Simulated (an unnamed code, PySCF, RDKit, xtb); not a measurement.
**CHCl2F: a search for the lowest isomer**

Only the formula CHCl2F is given. Aim: find the structure of lowest free energy at 298.15 K, then its properties.

The funnel: GFN2-xTB relaxations, single points with a density functional, relaxations at PBE0-D3(BJ)/def2-SVP, harmonic vibrations, and a last energy at a higher level. All values are calculated.

**1. Possible bonding patterns**

A program enumerates the bonding patterns with one Lewis structure each (two rings at most, one unusual centre or charged pair), with their diastereomers. O–O, O–halogen and N–halogen bonds and N–N–N chains are not drawn. That gives 1 candidate.

| label | SMILES | spin |
| --- | --- | --- |
| c208 | FC(Cl)Cl | singlet |

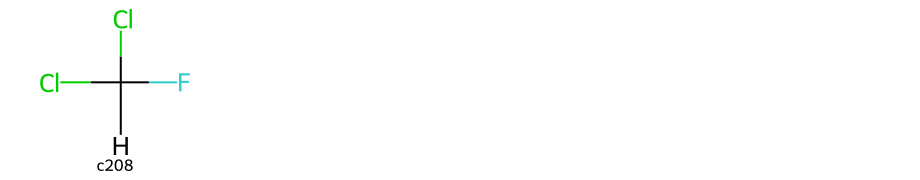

Structural formulas of the candidates.

Candidates are built by distance geometry, with a force field where one applies, in up to four conformers (letters a to d). 6 starts with atoms placed at random are added, to find patterns that the rules miss.

**2. Cheap relaxation of all starts**

All 7 starts are relaxed the same way. One of them, c718 (atoms placed at random), in full:

File start.xyz:

```xyz
5
c718
C      0.386780     0.190890     0.036070
Cl    -0.981590    -0.447100    -1.301340
Cl     1.534570    -1.024060    -0.006420
F      0.284470     0.750760    -1.044140
H      0.164330    -1.502660    -0.676470
```

Run with:

```sh
$ xtb start.xyz --gfn 2 --opt
```

Standard output, shortened:

```text
* xtb version 6.7.1
[...]
          :  # basis functions                  29          :
[...]
          :  # electrons                        26          :
[...]
          :  Hamiltonian                  GFN2-xTB          :
[...]
          :  net charge                          0          :
          :  unpaired electrons                  0          :
[...]
   *** convergence criteria satisfied after 14 iterations ***
[...]
   *** GEOMETRY OPTIMIZATION CONVERGED AFTER 59 ITERATIONS ***
[...]
   *** convergence criteria satisfied after 3 iterations ***
[...]
         ::                     SUMMARY                     ::
         :::::::::::::::::::::::::::::::::::::::::::::::::::::
         :: total energy             -16.371783864193 Eh    ::
         :: gradient norm              0.000454299482 Eh/a0 ::
         :: HOMO-LUMO gap              2.675811638207 eV    ::
         ::.................................................::
         :: SCC energy               -16.396566420152 Eh    ::
         :: -> isotropic ES            0.016976825782 Eh    ::
         :: -> anisotropic ES         -0.006447332829 Eh    ::
         :: -> anisotropic XC         -0.007583877638 Eh    ::
         :: -> dispersion             -0.002779234048 Eh    ::
         :: repulsion energy           0.024782555958 Eh    ::
         :: add. restraining           0.000000000000 Eh    ::
         :: total charge               0.000000000000 e     ::
         :::::::::::::::::::::::::::::::::::::::::::::::::::::
[...]
        13        2.0000           -0.4015616             -10.9270 (HOMO)
        14                         -0.3032273              -8.2512 (LUMO)
[...]
     #   Z          covCN         q      C6AA      α(0)
     1   6 C        2.122     0.041    29.789     8.820
     2  17 Cl       1.306    -0.147   103.793    15.587
     3  17 Cl       0.972    -0.091   101.977    15.449
     4   9 F        0.850    -0.145    10.681     3.861
     5   1 H        0.844     0.343     0.601     1.215
[...]
     #   Z sym  total        # sym  WBO       # sym  WBO       # sym  WBO
 ---------------------------------------------------------------------------
     1   6 C    2.669 --     3 Cl   1.228     4 F    1.151     2 Cl   0.290
     2  17 Cl   1.252 --     5 H    0.882     1 C    0.290
     3  17 Cl   1.347 --     1 C    1.228
     4   9 F    1.261 --     1 C    1.151
     5   1 H    0.883 --     2 Cl   0.882
 ---------------------------------------------------------------------------
[...]
molecular dipole:
                 x           y           z       tot (Debye)
 q only:       -1.108      -1.073       0.112
   full:       -0.325      -0.703      -0.231       2.056
molecular quadrupole (traceless):
[...]
          | TOTAL ENERGY              -16.371783864193 Eh   |
          | GRADIENT NORM               0.000454299482 Eh/α |
          | HOMO-LUMO GAP               2.675811638207 eV   |
           -------------------------------------------------
[...]
```

**3. The minima found**

7 of the 7 relaxations converged; 2 ended on a minimum already found. 5 distinct structures remain:

| label | start | SMILES after | spin | energy (kcal/mol) | note |
| --- | --- | --- | --- | --- | --- |
| c208a | drawn | FC(Cl)Cl | singlet | 0.0 |  |
| c233 | random | Cl.F[C]Cl | singlet | 58.8 | fell apart |
| c531 | random | [Cl][CH][Cl].[F] ‡ | singlet | 60.4 | fell apart |
| c224 | random | Cl[C]Cl.F | singlet | 63.2 | fell apart |
| c346 | random | ClCl.[CH]F | singlet | 99.7 | fell apart |

‡ marks the bonded skeleton alone, with all bonds drawn single: no Lewis structure was assigned that passes a check against the bond lengths.

**4. Single points on the low minima**

A choice of the minima (the low ones first, few conformers of a pattern, up to a cap) and the lowest that fell apart get a single point at r2SCAN-D4/def2-SVP on the tight-binding geometry, and one at HF/STO-3G for comparison. The lowest singlets are also tried as triplets at the same geometry (label ending in t). The first, c208a:

File input.yaml:

```yaml
crystal:
  periodic: [false, false, false]
  atoms:
    - symbol: C
      position_ang: [-0.938122, 0.071695, -0.514685]
    - symbol: Cl
      position_ang: [0.196339, -0.496267, -1.753233]
    - symbol: Cl
      position_ang: [-1.573660, -1.289022, 0.427703]
    - symbol: F
      position_ang: [-1.957787, 0.706848, -1.111317]
    - symbol: H
      position_ang: [-0.429531, 0.775141, 0.153778]
basis:
  gaussian:
    orbitals: def2-SVP
hamiltonian:
  xc: r2scan
  dispersion: d4
scf:
  lower_state_search: "off"
```

Run with:

```sh
$ dft run input.yaml --threads 1 --pin off --max-ram 2610MiB --events-out events.jsonl --progress --plain --runs-dir runs
```

Standard output:

```text
Warning: RAYON_NUM_THREADS=1 ignored (pool sized by the plan → 1); use --threads N
Functional definition: r2SCAN
  name "r2SCAN"
  parameter k0 = 0.174
  parameter k1 = 0.065
  parameter a1 = 4.9479
  exchange = r2scan_x(k0 = k0, k1 = k1, a1 = a1)
  correlation = r2scan_c
these checks for a lower state are left out or cut short: stability, starts, cluster_reference, orbital_swaps, neighbouring_geometries, increment
754 factors; their error is unknown
mean field evaluation 1: about -28800.3811 eV, gradient 2.0e1 eV
mean field evaluation 2: about -28799.6683 eV, gradient 2.9e1 eV
mean field evaluation 4: about -28801.0369 eV, gradient 4.4e-1 eV
mean field evaluation 8: about -28800.9931 eV, gradient 1.2e-2 eV
mean field -28800.99310875 eV, -1058.4169747322 hartree, gradient 4.4e-6 eV, S^2 0.000000; 0 other end points of the search recorded, 0 dependent functions left out
reference -28800.99311319 eV, -1058.4169748955 hartree; 25, 25 occupied and 44, 44 virtual orbitals, 754 factors
Total energy: -28801.01695314 eV, -1058.4178509976 hartree
Checks for a lower state left out: stability, starts, cluster_reference, orbital_swaps, neighbouring_geometries, increment
```

Wall time 3.6 s (1 thread of AMD EPYC (Zen 3), shared host).

Relative energies in kcal/mol, each column from its lowest structure that stays in one piece:

| label | SMILES | spin | GFN2-xTB | HF/STO-3G | r2SCAN-D4/def2-SVP |
| --- | --- | --- | --- | --- | --- |
| c208a | FC(Cl)Cl | singlet | 0.0 | 0.0 | 0.0 |
| c233 | Cl.F[C]Cl | singlet | 58.8 | 83.8 | 69.5 |
| c208at | FC(Cl)Cl | triplet | – | – | 153.5 |

**5. Refinement at PBE0-D3(BJ)/def2-SVP**

2 candidates are relaxed at PBE0-D3(BJ)/def2-SVP (chosen among the lowest in one piece, with other spins of them). The first, c208a:

File input.yaml:

```yaml
basis:
  gaussian: {orbitals: def2-SVP}
crystal:
  periodic: [false, false, false]
  atoms:
    - {symbol: C, position_ang: [-0.938122, 0.071695, -0.514685]}
    - {symbol: Cl, position_ang: [0.196339, -0.496267, -1.753233]}
    - {symbol: Cl, position_ang: [-1.573660, -1.289022, 0.427703]}
    - {symbol: F, position_ang: [-1.957787, 0.706848, -1.111317]}
    - {symbol: H, position_ang: [-0.429531, 0.775141, 0.153778]}
hamiltonian: {xc: {name: PBE0}, dispersion: d3bj}
scf: {lower_state_search: "off"}
relax: {f_tol: 0.003}
```

Run with:

```sh
$ dft run input.yaml --threads 1 --pin off --max-ram 2610MiB --events-out events.jsonl --progress --plain --runs-dir runs
```

Standard output, shortened:

```text
Warning: RAYON_NUM_THREADS=1 ignored (pool sized by the plan → 1); use --threads N
[...]
Functional definition: PBE0
  name "PBE0"
[...]
703 factors; integrals over basis functions are off by at most 1.9e-4 eV
[...]
mean field -28792.29946458 eV, -1058.0974892019 hartree, gradient 8.5e-6 eV, S^2 0.000000; 0 other end points of the search recorded, 0 dependent functions left out
[...]
reference -28792.29947998 eV, -1058.0974897678 hartree; 25, 25 occupied and 44, 44 virtual orbitals, 703 factors
relax step   1: F+E_penalty+E_count = -28792.38895831 eV  Δ(F+E_penalty+E_count) = +0.000e0 eV  max|allowed force component| = 4.424e-1 eV/Å  Δτ_max = 0.0000 Å  (13 SCF iters, accepted)
[...]
relax step   5: F+E_penalty+E_count = -28792.39719536 eV  Δ(F+E_penalty+E_count) = -5.926e-7 eV  max|allowed force component| = 5.158e-3 eV/Å  Δτ_max = 0.0003 Å  (12 SCF iters, accepted)
[...]
relax step   6: F+E_penalty+E_count = -28792.39719574 eV  Δ(F+E_penalty+E_count) = -3.724e-7 eV  max|allowed force component| = 3.245e-4 eV/Å  Δτ_max = 0.0001 Å  (11 SCF iters, accepted)
Total energy: -28792.39721116 eV, -1058.1010813225 hartree
Atom 0 at    -0.948992     0.069834    -0.524178 Å, force    -0.000209    -0.000234    -0.000262 eV/Å
Atom 1 at     0.199365    -0.483766    -1.746557 Å, force     0.000016    -0.000023    -0.000032 eV/Å
Atom 2 at    -1.570921    -1.276665     0.434752 Å, force    -0.000031    -0.000064     0.000016 eV/Å
Atom 3 at    -1.960865     0.704516    -1.114680 Å, force    -0.000051    -0.000004    -0.000044 eV/Å
Atom 4 at    -0.421348     0.754476     0.152910 Å, force     0.000276     0.000324     0.000322 eV/Å
Dipole moment:     0.144851     0.154467     0.173706 e Å
Checks for a lower state left out: stability, starts, cluster_reference, orbital_swaps, neighbouring_geometries, increment
```

It took 24 s on 1 thread of AMD EPYC (Zen 3), shared host.

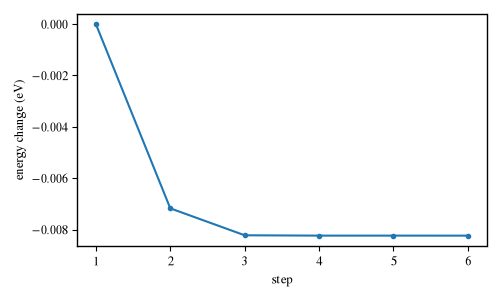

Energy along the run, all evaluated steps.

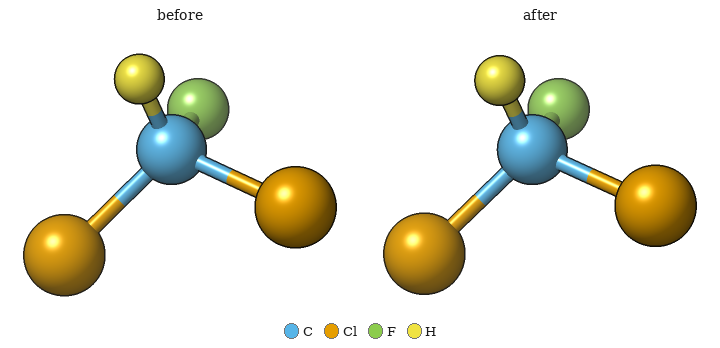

Before and after, at one scale.

After the run. Bond lengths: C1–Cl2 1.766 Å, C1–Cl3 1.766 Å, C1–F4 1.332 Å, C1–H5 1.098 Å. Angles: Cl2–C1–Cl3 111.5°, Cl2–C1–F4 109.7°, Cl3–C1–F4 109.7°, Cl2–C1–H5 108.0°, Cl3–C1–H5 108.0°, F4–C1–H5 110.0°.

**6. After refinement**

| label | spin | r2SCAN-D4/def2-SVP (kcal/mol) | PBE0-D3(BJ)/def2-SVP, relaxed (kcal/mol) | time | note |
| --- | --- | --- | --- | --- | --- |
| c208a | singlet | 0.0 | 0.0 | 24 s |  |
| c208at | triplet | 153.5 | 74.5 | 6.6 min | fell apart (F[CH]Cl.[Cl]) |

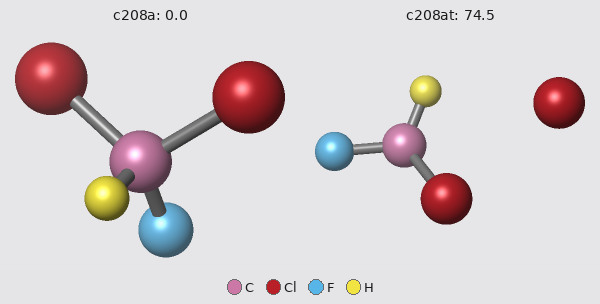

The relaxed structures, with energies at PBE0-D3(BJ)/def2-SVP in kcal/mol.

**7. Are they minima? Harmonic frequencies**

The lowest few in one piece go on as finalists (c208at drops out). Harmonic vibrations at PBE0-D3(BJ)/def2-SVP test each finalist and give the zero-point energy and the thermal terms. The first, c208a:

File input.yaml:

```yaml
basis:
  gaussian:
    orbitals: def2-SVP
crystal:
  periodic: [false, false, false]
  atoms:
    - {symbol: C, position_ang: [-0.948992, 0.069834, -0.524178]}
    - {symbol: Cl, position_ang: [0.199365, -0.483766, -1.746557]}
    - {symbol: Cl, position_ang: [-1.570921, -1.276665, 0.434752]}
    - {symbol: F, position_ang: [-1.960865, 0.704516, -1.114680]}
    - {symbol: H, position_ang: [-0.421348, 0.754476, 0.152910]}
hamiltonian:
  xc: pbe0
  dispersion: d3bj
scf:
  lower_state_search: "off"
phonons: {}
```

Run with:

```sh
$ dft run input.yaml --threads 1 --pin off --max-ram 2610MiB --events-out events.jsonl --progress --plain --runs-dir runs
```

Standard output, shortened:

```text
Warning: RAYON_NUM_THREADS=1 ignored (pool sized by the plan → 1); use --threads N
[... 2 set-up lines as earlier in the session ...]
[...]
703 factors; integrals over basis functions are off by at most 2.8e-4 eV
[...]
mean field -28792.30763987 eV, -1058.0977896380 hartree, gradient 8.5e-6 eV, S^2 0.000000; 0 other end points of the search recorded, 0 dependent functions left out
[...]
reference -28792.30765530 eV, -1058.0977902052 hartree; 25, 25 occupied and 44, 44 virtual orbitals, 703 factors
[...]
703 factors; integrals over basis functions are off by at most 2.7e-4 eV
mean field -28792.30746406 eV, -1058.0977831771 hartree, gradient 2.2e-6 eV, S^2 0.000000; 0 other end points of the search recorded, 0 dependent functions left out
[...]
reference -28792.30747949 eV, -1058.0977837441 hartree; 25, 25 occupied and 44, 44 virtual orbitals, 703 factors
[...]
703 factors; integrals over basis functions are off by at most 2.8e-4 eV
[...]
reference -28792.30762218 eV, -1058.0977889880 hartree; 25, 25 occupied and 44, 44 virtual orbitals, 703 factors
Total energy: -28792.39720939 eV, -1058.1010812573 hartree
Atom 0 at    -0.948992     0.069834    -0.524178 Å, force    -0.000194    -0.000287    -0.000262 eV/Å
Atom 1 at     0.199365    -0.483766    -1.746557 Å, force     0.000011    -0.000024    -0.000030 eV/Å
Atom 2 at    -1.570921    -1.276665     0.434752 Å, force    -0.000016    -0.000036     0.000004 eV/Å
Atom 3 at    -1.960865     0.704516    -1.114680 Å, force    -0.000075     0.000015    -0.000056 eV/Å
Atom 4 at    -0.421348     0.754476     0.152910 Å, force     0.000274     0.000332     0.000343 eV/Å
Dipole moment:     0.144851     0.154468     0.173705 e Å
Vibrations: 278.70 374.06 468.59 752.49 817.13 1173.07 1249.51 1344.64 3163.71 cm⁻¹, zero-point energy 0.596482 eV
Checks for a lower state left out: stability, starts, cluster_reference, orbital_swaps, neighbouring_geometries, increment
```

It took 69 s on 1 thread of AMD EPYC (Zen 3), shared host.

**8. Zero-point energy and free-energy terms**

At 298.15 K and 1 atm, ideal gas, rigid rotor and harmonic oscillator:

| label | SMILES | spin | point group | lowest mode (cm⁻¹) | zero-point (kcal/mol) | G − E (kcal/mol) |
| --- | --- | --- | --- | --- | --- | --- |
| c208a | FC(Cl)Cl | singlet | Cs | 279 | 13.8 | -3.9 |

**9. The final energy**

Each finalist gets a single point at CCSD(T)/def2-TZVPP.

c208a, CCSD(T)/def2-TZVPP:

File input.yaml:

```yaml
crystal:
  periodic: [false, false, false]
  atoms:
    - symbol: C
      position_ang: [-0.948992, 0.069834, -0.524178]
    - symbol: Cl
      position_ang: [0.199365, -0.483766, -1.746557]
    - symbol: Cl
      position_ang: [-1.570921, -1.276665, 0.434752]
    - symbol: F
      position_ang: [-1.960865, 0.704516, -1.114680]
    - symbol: H
      position_ang: [-0.421348, 0.754476, 0.152910]
basis:
  gaussian:
    orbitals: def2-TZVPP
correlation:
  method: ccsd_t
  frozen_orbitals: {Cl: 5, F: 1, H: 0, C: 1}
```

Run with:

```sh
$ dft run input.yaml --threads 1 --pin off --max-ram 2610MiB --events-out events.jsonl --progress --plain --runs-dir runs
```

Standard output, shortened:

```text
Warning: RAYON_NUM_THREADS=1 ignored (pool sized by the plan → 1); use --threads N
Functional definition: HF
  name "HF"
[...]
986 factors; integrals over basis functions are off by at most 1.2e-3 eV
[...]
mean field -28761.21302688 eV, -1056.9550836875 hartree, gradient 8.3e-6 eV, S^2 0.000000; 0 other end points of the search recorded, 0 dependent functions left out
12 core orbitals not correlated: weight in the atoms' cores, before any rotation towards them, 1.000 or more for the frozen orbitals, at most 0.000 for the correlated occupied ones
reference -28761.21302688 eV, -1056.9550836875 hartree; 13, 13 occupied and 135, 135 virtual orbitals, 986 factors
second order -21.60764148 eV of doubles, -0.00000000 eV of singles
cycle   1  -21.97375017 eV  change   -3.7e-1 eV  update   9.4e-2
[...]
cycle   9  -22.54807203 eV  change   -9.8e-6 eV  update   1.6e-5
perturbative correction -0.91096061 eV, -0.0334771850 hartree
Total energy: -28784.67205952 eV, -1057.8171872361 hartree
```

Wall time 60 s (1 thread of AMD EPYC (Zen 3), shared host); peak memory 0.85 GiB.

**10. Free energies and the winner**

Energies in kcal/mol from c208a; G adds the thermal terms to the CCSD(T)/def2-TZVPP energy. The columns left of the relaxed level are at the tight-binding geometries.

| label | SMILES | spin | GFN2-xTB | HF/STO-3G | r2SCAN-D4/def2-SVP | PBE0-D3(BJ)/def2-SVP | HF/def2-TZVPP | MP2/def2-TZVPP | CCSD(T)/def2-TZVPP | G | share at equilibrium | T1 |
| --- | --- | --- | --- | --- | --- | --- | --- | --- | --- | --- | --- | --- |
| c208a | FC(Cl)Cl | singlet | 0.0 | 0.0 | 0.0 | 0.0 | 0.0 | 0.0 | 0.0 | 0.0 | 100.0 % | 0.011 |

Lowest found: c208a, `FC(Cl)Cl`, a singlet of point group Cs. Bond lengths: C1–Cl2 1.766 Å, C1–Cl3 1.766 Å, C1–F4 1.332 Å, C1–H5 1.098 Å. Angles: Cl2–C1–Cl3 111.5°, Cl2–C1–F4 109.7°, Cl3–C1–F4 109.7°, Cl2–C1–H5 108.0°, Cl3–C1–H5 108.0°, F4–C1–H5 110.0°.

```xyz
5

C    -0.9490    0.0698   -0.5242
Cl    0.1994   -0.4838   -1.7466
Cl   -1.5709   -1.2767    0.4348
F    -1.9609    0.7045   -1.1147
H    -0.4213    0.7545    0.1529
```

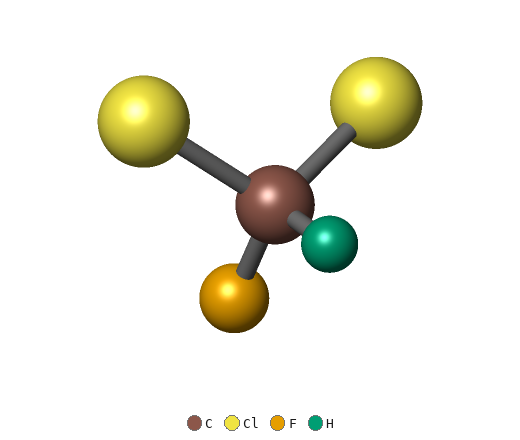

The lowest structure found, seen from a chosen angle (carbon brown, chlorine yellow, fluorine amber, hydrogen teal).

**11. Density, orbitals and dipole (PBE0/def2-TZVPD)**

File input.yaml:

```yaml
crystal:
  periodic: [false, false, false]
  atoms:
    - {symbol: C, position_ang: [-0.948992, 0.069834, -0.524178]}
    - {symbol: Cl, position_ang: [0.199365, -0.483766, -1.746557]}
    - {symbol: Cl, position_ang: [-1.570921, -1.276665, 0.434752]}
    - {symbol: F, position_ang: [-1.960865, 0.704516, -1.114680]}
    - {symbol: H, position_ang: [-0.421348, 0.754476, 0.152910]}
basis:
  gaussian:
    orbitals: def2-TZVPD
hamiltonian:
  xc: pbe0
output:
  forces: true
  orbitals: {seedname: orbitals}
```

Run with:

```sh
$ dft run input.yaml --threads 1 --pin off --max-ram 2610MiB --events-out events.jsonl --progress --plain --runs-dir runs
```

Standard output, shortened:

```text
Warning: RAYON_NUM_THREADS=1 ignored (pool sized by the plan → 1); use --threads N
[... 2 set-up lines as earlier in the session ...]
[...]
1038 factors; their error is unknown
[...]
mean field -28805.64569039 eV, -1058.5879539538 hartree, gradient 5.8e-5 eV, S^2 0.000000; 0 other end points of the search recorded, 0 dependent functions left out
[...]
reference -28805.64573893 eV, -1058.5879557376 hartree; 25, 25 occupied and 153, 153 virtual orbitals, 1038 factors
Total energy: -28805.64573893 eV, -1058.5879557376 hartree
Atom 0 at    -0.948992     0.069834    -0.524178 Å, force     0.413467    -0.013877     0.330514 eV/Å
Atom 1 at     0.199365    -0.483766    -1.746557 Å, force    -0.095753     0.034331     0.076027 eV/Å
Atom 2 at    -1.570921    -1.276665     0.434752 Å, force     0.032282     0.091677    -0.081735 eV/Å
Atom 3 at    -1.960865     0.704516    -1.114680 Å, force    -0.180784     0.093725    -0.112650 eV/Å
Atom 4 at    -0.421348     0.754476     0.152910 Å, force    -0.169212    -0.205856    -0.212156 eV/Å
Dipole moment:     0.138679     0.141778     0.164084 e Å
```

Wall time 22 s (1 thread of AMD EPYC (Zen 3), shared host).

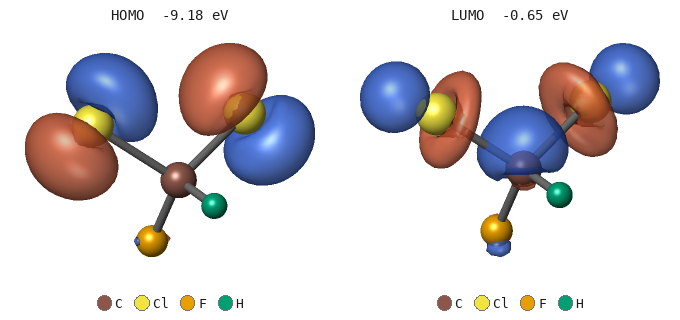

Frontier orbitals of this run, surfaces at ±0.2 Å^-3/2.

**12. Frequencies after a tight-binding relaxation (GFN2-xTB)**

File start.xyz:

```xyz
5
c208a
C     -0.948992     0.069834    -0.524178
Cl     0.199365    -0.483766    -1.746557
Cl    -1.570921    -1.276665     0.434752
F     -1.960865     0.704516    -1.114680
H     -0.421348     0.754476     0.152910
```

Run with:

```sh
$ xtb start.xyz --gfn 2 --ohess tight
```

Standard output, shortened:

```text
* xtb version 6.7.1
[...]
          :  # basis functions                  29          :
[...]
          :  # electrons                        26          :
[...]
          :  Hamiltonian                  GFN2-xTB          :
[...]
          :  net charge                          0          :
          :  unpaired electrons                  0          :
[...]
   *** convergence criteria satisfied after 10 iterations ***
[...]
   *** GEOMETRY OPTIMIZATION CONVERGED AFTER 5 ITERATIONS ***
[...]
   *** convergence criteria satisfied after 3 iterations ***
[...]
         ::                     SUMMARY                     ::
         :::::::::::::::::::::::::::::::::::::::::::::::::::::
         :: total energy             -16.465484152880 Eh    ::
         :: gradient norm              0.000191997780 Eh/a0 ::
         :: HOMO-LUMO gap              6.183769761621 eV    ::
         ::.................................................::
         :: SCC energy               -16.500037908135 Eh    ::
         :: -> isotropic ES            0.020401185718 Eh    ::
         :: -> anisotropic ES          0.001732509630 Eh    ::
         :: -> anisotropic XC         -0.003371130356 Eh    ::
         :: -> dispersion             -0.002784872414 Eh    ::
         :: repulsion energy           0.034553755254 Eh    ::
         :: add. restraining           0.000000000000 Eh    ::
         :: total charge              -0.000000000000 e     ::
         :::::::::::::::::::::::::::::::::::::::::::::::::::::
[...]
        13        2.0000           -0.4561187             -12.4116 (HOMO)
        14                         -0.2288693              -6.2279 (LUMO)
[...]
     #   Z          covCN         q      C6AA      α(0)
     1   6 C        3.484     0.278    17.874     6.309
     2  17 Cl       1.046    -0.108   102.522    15.491
     3  17 Cl       1.046    -0.108   102.522    15.491
     4   9 F        0.841    -0.173    10.955     3.910
     5   1 H        0.924     0.110     1.699     2.038
[...]
          | TOTAL ENERGY              -16.465484152881 Eh   |
          | TOTAL ENTHALPY            -16.440617853340 Eh   |
          | TOTAL FREE ENERGY         -16.474290717399 Eh   |
          | GRADIENT NORM               0.000192024882 Eh/α |
[...]
```

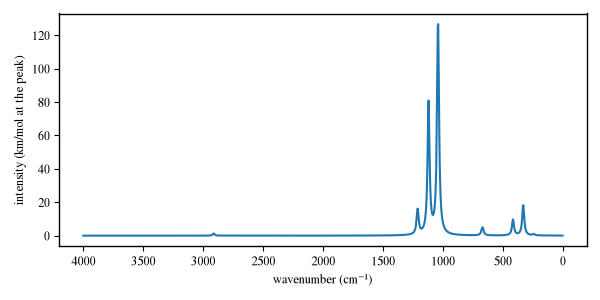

Harmonic infrared spectrum, unscaled, lines broadened by 10 cm⁻¹.

(Continued in part 2 of 2.)
